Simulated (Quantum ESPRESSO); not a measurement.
# CO on Zr(0001), hcp start, 2x2 cell: work function, bands and core levels

Wanted: core-level shifts and unfolded surface bands for CO on Zr(0001), hcp start, 2x2 cell.

Main program and level: Quantum ESPRESSO 7.5; DFT, PBE, plane waves, ultrasoft GBRV pseudopotentials, scalar-relativistic.

## Step 1: Starting point

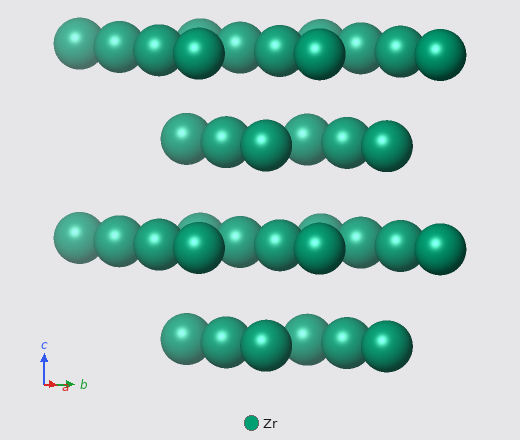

The starting structure, seen from the side, with the c axis up (zirconium teal). 3×2×1 cells are drawn. Some periodic images of atoms are drawn too.

The cell holds 4 atoms: 4 Zr. Cell: a = 3.230 Å, b = 3.230 Å, c = 22.755 Å, α = 90.0°, β = 90.0°, γ = 60.0°. It derives from Zr. Vacuum lies along c.

As a file:

```cif
data_structure
_symmetry_space_group_name_H-M 'P 1'
_symmetry_Int_Tables_number 1
_cell_length_a 3.2300
_cell_length_b 3.2300
_cell_length_c 22.7550
_cell_angle_alpha 90.000
_cell_angle_beta 90.000
_cell_angle_gamma 60.000
_cell_volume 205.59
loop_
_atom_site_label
_atom_site_type_symbol
_atom_site_fract_x
_atom_site_fract_y
_atom_site_fract_z
_atom_site_occupancy
Zr1 Zr 0.00000 0.00000 0.66751 1
Zr2 Zr 0.66667 0.66667 0.56064 1
Zr3 Zr 0.00000 0.00000 0.44320 1
Zr4 Zr 0.66667 0.66667 0.32960 1
```

## Step 2: Projected DOS and spectra

projwfc.x splits the states by atom and shell, which the spectra need, since each shell has its own cross section.

projwfc.in reads:

```
&projwfc
  prefix = 'pes'
  outdir = './tmp'
  filpdos = 'pes'
  ngauss = 0
  degauss = 0.00735
  DeltaE = 0.05
  Emin = -25.75
  Emax = 16.25
/
```

Started as:

```console
$ OMP_NUM_THREADS=1 mpirun -n 4 projwfc.x -in projwfc.in > projwfc.out
```

Log:

```text
Program PROJWFC v.7.5 starts

     This program is part of the open-source Quantum ESPRESSO suite
     for quantum simulation of materials; please cite
         "P. Giannozzi et al., J. Phys.:Condens. Matter 21 395502 (2009);
         "P. Giannozzi et al., J. Phys.:Condens. Matter 29 465901 (2017);
         "P. Giannozzi et al., J. Chem. Phys. 152 154105 (2020);
          URL
     in publications or presentations arising from this work. More details at

     Parallel version (MPI & OpenMP), running on       4 processor cores
     Number of MPI processes:                 4
     Threads/MPI process:                     1

     MPI processes distributed on     1 nodes
     R & G space division:  proc/nbgrp/npool/nimage =       4
     181343 MiB available memory on the printing compute node when the environment starts

     ./tmp/pes.save/

     IMPORTANT: XC functional enforced from input :
     Exchange-correlation= PBE
                           (   1   4   3   4   0   0   0)
     Any further DFT definition will be discarded
     Please, verify this is what you really want

     Parallelization info
     --------------------
     sticks:   dense  smooth     PW     G-vecs:    dense   smooth      PW
     Min         127     105     34                16579    11895    2271
     Max         128     106     35                16604    11914    2277
     Sum         511     421    139                66367    47609    9093

     Using Slab Decomposition

     Check: negative core charge=   -0.000001

     negative rho (up, down):  2.405E-01 0.000E+00

     Adding external electric field

     Computed dipole along edir(3) :
        Dipole                0.0021 Ry au,          0.0053 Debye
        Dipole field          0.0000 Ry au,

        Potential amp.       -0.0016 Ry
        Total length         41.2807 bohr

     Gaussian broadening (read from input): ngauss,degauss=   0    0.007350

     Calling projwave ....
     Subspace diagonalization in iterative solution of the eigenvalue problem:
     one sub-group per band group will be used
     scalapack distributed-memory algorithm (size of sub-group:  2*  2 procs)

     linear algebra parallelized on   4 procs

  Problem Sizes
  natomwfc =           52
  nx       =           26
  nbnd     =           36
  nkstot   =          164
  npwx     =         1573
  nkb      =           72

     Atomic states used for projection
     (read from pseudopotential files):

     state #   1: atom   1 (Zr ), wfc  1 (l=0 m= 1)
     state #   2: atom   1 (Zr ), wfc  2 (l=1 m= 1)
     state #   3: atom   1 (Zr ), wfc  2 (l=1 m= 2)
     state #   4: atom   1 (Zr ), wfc  2 (l=1 m= 3)
     state #   5: atom   1 (Zr ), wfc  3 (l=2 m= 1)
     state #   6: atom   1 (Zr ), wfc  3 (l=2 m= 2)
     state #   7: atom   1 (Zr ), wfc  3 (l=2 m= 3)
     state #   8: atom   1 (Zr ), wfc  3 (l=2 m= 4)
     state #   9: atom   1 (Zr ), wfc  3 (l=2 m= 5)
     state #  10: atom   1 (Zr ), wfc  4 (l=0 m= 1)
     state #  11: atom   1 (Zr ), wfc  5 (l=1 m= 1)
     state #  12: atom   1 (Zr ), wfc  5 (l=1 m= 2)
     state #  13: atom   1 (Zr ), wfc  5 (l=1 m= 3)
     state #  14: atom   2 (Zr ), wfc  1 (l=0 m= 1)
     state #  15: atom   2 (Zr ), wfc  2 (l=1 m= 1)
     state #  16: atom   2 (Zr ), wfc  2 (l=1 m= 2)
[...]
state #  45: atom   4 (Zr ), wfc  3 (l=2 m= 2)
     state #  46: atom   4 (Zr ), wfc  3 (l=2 m= 3)
     state #  47: atom   4 (Zr ), wfc  3 (l=2 m= 4)
     state #  48: atom   4 (Zr ), wfc  3 (l=2 m= 5)
     state #  49: atom   4 (Zr ), wfc  4 (l=0 m= 1)
     state #  50: atom   4 (Zr ), wfc  5 (l=1 m= 1)
     state #  51: atom   4 (Zr ), wfc  5 (l=1 m= 2)
     state #  52: atom   4 (Zr ), wfc  5 (l=1 m= 3)

 k =   0.0000000000  0.0000000000  0.0000000000
==== e(   1) =   -44.79902 eV ====
     psi = 0.889*[#  40]+0.064*[#  37]+0.014*[#  36]+0.009*[#  27]+0.008*[#  49]
          +0.007*[#  44]+0.003*[#  23]+0.002*[#  24]+0.002*[#  31]
    |psi|^2 = 1.000
==== e(   2) =   -44.72242 eV ====
     psi = 0.861*[#   1]+0.071*[#  24]+0.024*[#  14]+0.019*[#  23]+0.008*[#  10]
          +0.006*[#   5]+0.004*[#  37]+0.003*[#  36]+0.002*[#  18]+0.001*[#  27]

    |psi|^2 = 1.000
==== e(   3) =   -44.46232 eV ====
     psi = 0.784*[#  27]+0.066*[#  14]+0.051*[#  24]+0.040*[#  50]+0.013*[#  49]
          +0.009*[#  40]+0.007*[#  23]+0.007*[#  37]+0.006*[#  31]+0.005*[#  10]
          +0.005*[#  11]+0.003*[#  44]+0.002*[#   1]+0.002*[#  36]
    |psi|^2 = 1.000
==== e(   4) =   -44.36016 eV ====
     psi = 0.772*[#  14]+0.076*[#  27]+0.044*[#  11]+0.039*[#  37]+0.024*[#   1]
          +0.011*[#  10]+0.011*[#  18]+0.006*[#  36]+0.005*[#  31]+0.005*[#   5]
          +0.003*[#  50]+0.002*[#  40]
    |psi|^2 = 1.000
==== e(   5) =   -23.08904 eV ====
     psi = 0.338*[#   2]+0.280*[#  41]+0.190*[#  15]+0.151*[#  28]+0.013*[#  24]
          +0.012*[#  37]+0.007*[#  11]+0.006*[#  50]
    |psi|^2 = 1.000
==== e(   6) =   -22.99878 eV ====
     psi = 0.484*[#  41]+0.347*[#   2]+0.075*[#  15]+0.059*[#  28]+0.007*[#  50]
          +0.006*[#  11]+0.006*[#  36]+0.005*[#  23]+0.004*[#  37]+0.003*[#  24]

    |psi|^2 = 1.000
==== e(   7) =   -22.51627 eV ====
     psi = 0.468*[#  28]+0.178*[#  41]+0.162*[#  15]+0.158*[#   2]+0.010*[#  23]
          +0.006*[#  49]+0.005*[#  36]+0.005*[#  24]+0.003*[#  37]+0.002*[#  10]

    |psi|^2 = 1.000
==== e(   8) =   -22.42238 eV ====
     psi = 0.940*[#  42]+0.039*[#  51]+0.013*[#  29]+0.008*[#  43]
    |psi|^2 = 1.000
==== e(   9) =   -22.42238 eV ====
     psi = 0.940*[#  43]+0.039*[#  52]+0.013*[#  30]+0.008*[#  42]
    |psi|^2 = 1.000
==== e(  10) =   -22.36063 eV ====
     psi = 0.787*[#   4]+0.142*[#   3]+0.032*[#  13]+0.027*[#  17]+0.006*[#  12]
          +0.005*[#  16]
    |psi|^2 = 1.000
==== e(  11) =   -22.36063 eV ====
     psi = 0.787*[#   3]+0.142*[#   4]+0.032*[#  12]+0.027*[#  16]+0.006*[#  13]
          +0.005*[#  17]
    |psi|^2 = 1.000
==== e(  12) =   -22.16814 eV ====
     psi = 0.528*[#  15]+0.279*[#  28]+0.129*[#   2]+0.031*[#  41]+0.012*[#  10]
          +0.006*[#  49]+0.005*[#  37]+0.003*[#  36]+0.002*[#  50]+0.002*[#  11]
          +0.002*[#  24]
    |psi|^2 = 1.000
==== e(  13) =   -22.12868 eV ====
     psi = 0.550*[#  29]+0.313*[#  30]+0.052*[#  16]+0.029*[#  17]+0.023*[#  38]
          +0.013*[#  39]+0.007*[#  42]+0.004*[#  43]+0.003*[#   3]+0.002*[#   4]
          +0.001*[#  25]
    |psi|^2 = 1.000
==== e(  14) =   -22.12868 eV ====
     psi = 0.550*[#  30]+0.313*[#  29]+0.052*[#  17]+0.029*[#  16]+0.023*[#  39]
          +0.013*[#  38]+0.007*[#  43]+0.004*[#  42]+0.003*[#   4]+0.002*[#   3]
          +0.001*[#  26]
    |psi|^2 = 1.000
==== e(  15) =   -22.03861 eV ====
[...]
+0.005*[#  36]+0.004*[#  30]+0.003*[#  37]+0.003*[#  10]
[...]
psi = 0.947*[#  42]+0.038*[#  51]+0.014*[#  29]
[...]
+0.006*[#  41]+0.003*[#  10]
[...]
psi = 0.929*[#   3]+0.037*[#  12]+0.033*[#  16]
[...]
+0.001*[#  24]
[...]
+0.002*[#  25]+0.002*[#  51]
[...]
+0.003*[#  12]
[...]
+0.005*[#  37]+0.003*[#   2]+0.002*[#  41]
[...]
+0.001*[#  33]
[...]
+0.002*[#  39]+0.002*[#  26]+0.001*[#  20]
[...]
+0.002*[#  13]+0.002*[#  41]
[...]
+0.003*[#  15]+0.002*[#  13]+0.001*[#  27]
[...]
+0.001*[#  13]+0.001*[#  23]
[...]
+0.001*[#  15]+0.001*[#  47]+0.001*[#  49]+0.001*[#  34]
[...]
+0.003*[#  15]+0.003*[#  44]+0.002*[#  23]
[...]
+0.001*[#  26]+0.001*[#  39]+0.001*[#  47]
[...]
+0.031*[#  35]+0.008*[#   6]+0.002*[#  12]+0.001*[#  25]
[...]
+0.002*[#  28]+0.001*[#  26]
[...]
+0.001*[#  51]
[...]
+0.001*[#  33]
[...]
+0.002*[#  51]+0.001*[#  12]
[...]
+0.002*[#   5]+0.002*[#  44]+0.002*[#  37]+0.002*[#  24]
[...]
+0.051*[#  48]+0.013*[#  22]+0.003*[#  35]
[...]
+0.003*[#  38]+0.002*[#  25]+0.001*[#  20]+0.001*[#  21]
[...]
k =   0.0000000000  0.1283000598  0.0000000000
[...]
+0.007*[#  36]+0.005*[#  44]+0.002*[#  31]
[...]
+0.003*[#  30]+0.003*[#  24]+0.002*[#  39]+0.001*[#  26]
[...]
psi = 0.947*[#  42]+0.036*[#  51]+0.016*[#  29]
[...]
psi = 0.926*[#   3]+0.038*[#  16]+0.034*[#  12]
[...]
+0.003*[#  50]+0.001*[#  10]+0.001*[#  26]+0.001*[#  31]
[...]
+0.001*[#  31]+0.001*[#  49]
[...]
+0.002*[#  25]+0.002*[#  51]
[...]
+0.001*[#   7]+0.001*[#  46]
[...]
+0.001*[#   1]+0.001*[#  40]
[...]
+0.003*[#  36]+0.002*[#  14]+0.002*[#  23]+0.001*[#  33]
[...]
k =   0.0000000000  0.1924500897  0.0000000000
[...]
+0.003*[#  24]+0.002*[#  23]+0.002*[#  10]+0.001*[#  44]
[...]
psi = 0.946*[#  42]+0.032*[#  51]+0.019*[#  29]+0.001*[#  48]
[...]
psi = 0.922*[#   3]+0.045*[#  16]+0.030*[#  12]+0.001*[#   9]
[...]
k =   0.0000000000  0.2566001197  0.0000000000
[...]
psi = 0.946*[#  42]+0.028*[#  51]+0.023*[#  29]+0.002*[#  48]
[...]
psi = 0.917*[#   3]+0.052*[#  16]+0.026*[#  12]+0.002*[#   9]
[...]
k =   0.0000000000  0.3207501496  0.0000000000
[...]
psi = 0.946*[#  42]+0.027*[#  29]+0.023*[#  51]+0.002*[#  48]
[...]
psi = 0.913*[#   3]+0.060*[#  16]+0.021*[#  12]+0.002*[#   9]
[...]
k =   0.0000000000  0.3849001795  0.0000000000
[...]
psi = 0.946*[#  42]+0.031*[#  29]+0.019*[#  51]+0.001*[#  48]
[...]
k =   0.0000000000  0.4490502094  0.0000000000
[...]
psi = 0.946*[#  42]+0.034*[#  29]+0.016*[#  51]
[...]
+0.002*[#  28]+0.002*[#  43]+0.001*[#  11]+0.001*[#  27]
[...]
+0.002*[#  44]+0.002*[#  14]+0.001*[#  33]+0.001*[#  43]
[...]
+0.001*[#  30]+0.001*[#  27]
[...]
+0.002*[#  51]+0.002*[#  12]
[...]
+0.004*[#  25]+0.003*[#   6]
[...]
k =   0.0000000000  0.5132002393  0.000000
[... cut ...]
00
[...]
+0.002*[#  52]+0.002*[#  14]+0.002*[#  28]+0.001*[#  41]
[...]
+0.002*[#  29]
[...]
+0.002*[#  50]
[...]
+0.001*[#  40]+0.001*[#  14]+0.001*[#  46]
[...]
+0.001*[#  29]
[...]
+0.001*[#  40]+0.001*[#  28]
[...]
+0.002*[#  10]+0.002*[#  15]+0.001*[#  28]+0.001*[#  29]
[...]
+0.001*[#   8]+0.001*[#  22]+0.001*[#  52]
[...]
+0.001*[#  37]+0.001*[#  49]
[...]
+0.001*[#  36]+0.001*[#  23]+0.001*[#  24]+0.001*[#  39]
[...]
+0.001*[#  23]
[...]
k =  -0.5000000000  0.6094252842  0.0000000000
[...]
+0.003*[#  47]+0.002*[#  32]+0.001*[#  44]
[...]
+0.002*[#  40]+0.002*[#  19]
[...]
+0.002*[#  21]+0.002*[#  32]+0.001*[#  36]
[...]
+0.002*[#  17]+0.001*[#  36]+0.001*[#  44]
[...]
+0.002*[#  19]+0.001*[#  17]
[...]
+0.001*[#  18]+0.001*[#  22]+0.001*[#  32]+0.001*[#  35]
[...]
+0.001*[#  36]+0.001*[#  15]+0.001*[#  19]+0.001*[#  22]
[...]
+0.002*[#  25]+0.002*[#  38]+0.001*[#  50]
[...]
+0.001*[#  32]
[...]
|psi|^2 = 1.000
==== e(  12) =   -22.51942 eV ====
     psi = 0.340*[#  16]+0.178*[#   2]+0.163*[#  28]+0.125*[#   4]+0.041*[#  29]
[...]
+0.001*[#  21]+0.001*[#  31]+0.001*[#  50]
    |psi|^2 = 1.000
==== e(  13) =   -22.44280 eV ====
     psi = 0.476*[#  30]+0.128*[#  28]+0.122*[#  17]+0.072*[#  15]+0.067*[#  16]
[...]
+0.001*[#  37]
    |psi|^2 = 1.000
==== e(  14) =   -22.35096 eV ====
     psi = 0.346*[#  30]+0.253*[#  28]+0.159*[#  17]+0.116*[#  16]+0.027*[#  41]
[...]
+0.002*[#  26]+0.001*[#  29]+0.001*[#  50]+0.001*[#  52]
    |psi|^2 = 1.000
==== e(  15) =   -22.26456 eV ====
     psi = 0.578*[#  17]+0.179*[#  28]+0.071*[#   2]+0.063*[#  16]+0.022*[#  15]
[...]
+0.001*[#   3]+0.001*[#  10]
    |psi|^2 = 1.000
==== e(  16) =   -22.22337 eV ====
     psi = 0.654*[#  15]+0.107*[#  28]+0.061*[#  30]+0.046*[#   3]+0.033*[#   4]
[...]
+0.002*[#  43]+0.001*[#  11]+0.001*[#  38]
    |psi|^2 = 1.000
==== e(  17) =     2.18492 eV ====
     psi = 0.095*[#   6]+0.086*[#  25]+0.085*[#  19]+0.084*[#  38]+0.069*[#  32]
[...]
+0.001*[#  33]
    |psi|^2 = 0.999
==== e(  18) =     2.26771 eV ====
     psi = 0.250*[#  19]+0.155*[#  32]+0.068*[#   6]+0.048*[#   9]+0.039*[#  12]
[...]
+0.020*[#  23]+0.020*[#  10]+0.020*[#  48]+0.019*[#  31]+0.019*[#  51]
          +0.016*[#  20]+0.017*[#  22]+0.016*[#  36]+0.015*[#  33]+0.013*[#  21]
          +0.012*[#  47]+0.012*[#   7]+0.011*[#  35]+0.011*[#  24]+0.010*[#  49]
          +0.009*[#  34]+0.007*[#  37]+0.007*[#  11]+0.005*[#   5]+0.004*[#   1]
          +0.004*[#  14]+0.004*[#  46]+0.004*[#  50]+0.004*[#   3]+0.004*[#  44]
          +0.003*[#  13]+0.003*[#  26]+0.003*[#  27]+0.003*[#  16]+0.002*[#  39]
          +0.002*[#  40]+0.002*[#  29]+0.001*[#  42]+0.001*[#  52]+0.001*[#   2]
          +0.001*[#  15]
    |psi|^2 = 0.999
==== e(  19) =     2.44217 eV ====
     psi = 0.210*[#  32]+0.140*[#  45]+0.097*[#  19]+0.074*[#   6]+0.055*[#  51]
          +0.038*[#  38]+0.030*[#  47]+0.028*[#  20]+0.024*[#  49]+0.022*[#   9]
          +0.022*[#  12]+0.021*[#  33]+0.021*[#  25]+0.021
```

Run time: 4 s. Hardware: 4 MPI ranks of Arm Neoverse V2, shared host; 17 s of CPU time.

Numbers from this step:

| Quantity | Value |
| --- | --- |
| zero of energy | Fermi level |
| share of occupied states in no projected shell | 0.001 of the occupied states in the window |
| DOS at the Fermi level | 7.38 states/eV/cell |

The DOS has structure finer than the step of the table below, so its rows give means over 2 eV, whole bins alone (the curve runs from -29.1 to 2.77 eV). Peaks (eV: height): total -27.2: 27.1, -26.8: 27.7, -0.8: 8.29, 0.9: 9.7; Zr 4d -0.8: 6.78, 0.4: 6.75, 0.9: 8.3, 1.7: 6.50; Zr 5p -0.7: 1.22, 0.0: 1.36, 0.7: 1.43, 1.4: 1.14; Zr 5s -4.2: 0.465, -3.8: 0.485, -2.7: 0.744, -2.2: 0.688; Zr 4p -27.2: 26.4, -26.8: 26.9.

The DOS by E, zero at the Fermi level; means over each step; values in states/eV/cell:

```csv
E (eV),total,Zr 4d,Zr 5p,Zr 5s,Zr 4p
-28,3.90,0.0330,0.0559,0.0192,3.79
-26,8.11,0.0550,0.165,0.0268,7.86
-24,0,0,0,0,0
-22,0,0,0,0,0
-20,0,0,0,0,0
-18,0,0,0,0,0
-16,0,0,0,0,0
-14,0,0,0,0,0
-12,0,0,0,0,0
-10,0,0,0,0,0
-8,0,0,0,0,0
-6,0.0294,9.2e-5,0.00415,0.0252,0
-4,0.687,0.0783,0.275,0.334,0
-2,4.34,3.24,0.667,0.433,0
0,6.66,5.37,1.12,0.144,0
```

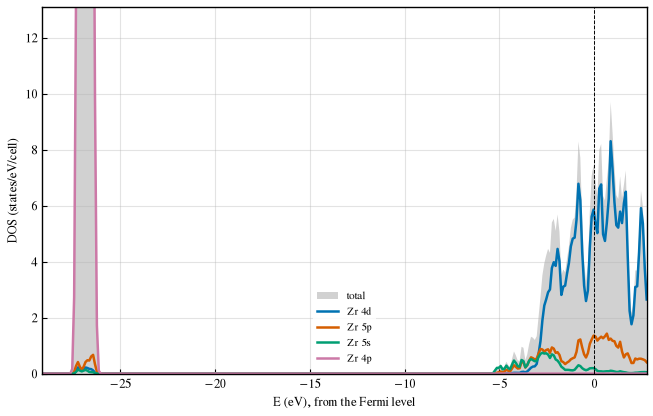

DOS against E. The peaks of deep states run off the scale.

Simulated valence spectra by photon energy, shown to 13 eV, since a deeper line would dwarf them at some energies; the 100 % can be that line's tail at the edge; this run's widths, added to any smearing of the DOS itself: Gaussian 0.45 eV, Lorentzian 0.2 eV plus 0.08 an eV of depth. The intensity by binding energy, zero at the Fermi level; values in % of the maximum within 13 eV:

```csv
binding energy (eV),21.2 eV,60 eV,1253.6 eV,1486.7 eV,9251.7 eV
0,52.2,53.3,52.9,53.1,45.6
2,71.1,73.1,74.1,74.8,92.9
4,3.74,6.61,8.19,9.14,43.7
6,0.687,1.74,2.64,2.99,10.2
8,0.304,1.41,2.45,2.82,9.03
10,0.174,1.53,2.82,3.28,10.6
12,-,1.84,3.50,4.09,13.4
```

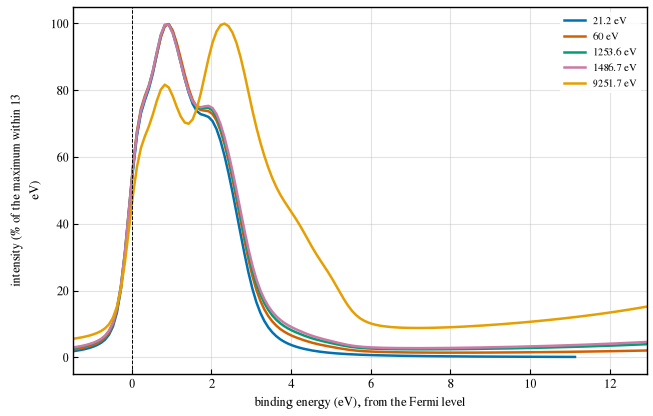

Intensity, plotted against binding energy.

Maxima picked by a test of local sharpness, so broad peaks and shoulders can be missing; peaks within 0.45 eV of a curve's cut are left out. Valence peaks, by row:

```csv
photon energy (eV),binding energy (eV),height (% of the maximum within 13 eV),main shell,its share (%)
21.2,0.9036,100,Zr 4d,99.39
60,26.8,254.8,Zr 4p,99.52
60,0.9036,100,Zr 4d,97.21
1254,26.8,499.6,Zr 4p,99.7
1254,0.9036,100,Zr 4d,94.68
1487,26.8,586.4,Zr 4p,99.73
1487,1.904,75.36,Zr 4d,89.4
1487,0.9036,100,Zr 4d,93.67
9252,26.8,1952,Zr 4p,99.78
9252,2.304,100,Zr 5s,58.24
9252,0.8536,81.74,Zr 4d,55.68
```

Recipe: projected DOS times atomic cross section and asymmetry factor (linear light, 30° from the polarisation), occupied states only, Fermi edge at 300 K, a Lorentzian width of 0.2 eV growing by 0.08 eV per eV of binding energy, and a resolution of 0.45 eV. Each atom is damped by exp[−depth/(λ cos θ)], θ = 30° from the normal, λ from the universal curve. Curves are cut 10 eV under the photon energy, above any shell that the free atom's threshold puts out of reach, or at the lower edge of the window: 11.2 eV at 21.2 eV, 29.2 eV at 60 eV, 29.2 eV at 1253.6 eV, 29.2 eV at 1486.7 eV and 29.2 eV at 9251.7 eV. Matrix elements of the solid and inelastic losses aren't modelled, nor non-dipole terms, which matter above 3 keV.

Share of each shell in the spectrum's area (%), by photon energy:

```csv
shell,21.2 eV,60 eV,1253.6 eV,1486.7 eV,9251.7 eV
Zr 5s,0.2,1.2,0.8,0.8,2.8
Zr 4p,0.0,77.3,86.9,88.5,95.1
Zr 4d,99.0,21.3,11.8,10.1,1.6
```

Cross sections used, in Mb an electron:

```csv
shell,21.2 eV,60 eV,1253.6 eV,1486.7 eV,9251.7 eV
Zr 5s,0.033,0.028,3.0e-4,2.2e-4,5.6e-6
Zr 4p,-,0.21,0.0033,0.0024,2.3e-5
Zr 4d,5.5,0.081,9.3e-4,5.6e-4,8.7e-7
```

At the Fermi level the DOS is 7.38 states/eV a cell, and on the broadened curves Zr 4d holds 78 % of the total there.

(Part 1 of 5 ends here.)

[Logs are printed without paths, hosts, clocks, repeated set-up lines and the standing remarks that a program may print on its own settings, such as how far it seeks lower states.]

[Hosts, paths, dates, database ids (printed as entryN), source tags and the programs' standing remarks are cut or masked in the printed files.]

[Maps of the electrostatic potential energy from the unnamed code leave out the sawtooth potential of an applied field or a dipole correction, so their vacuum need not be flat; work functions include it.]
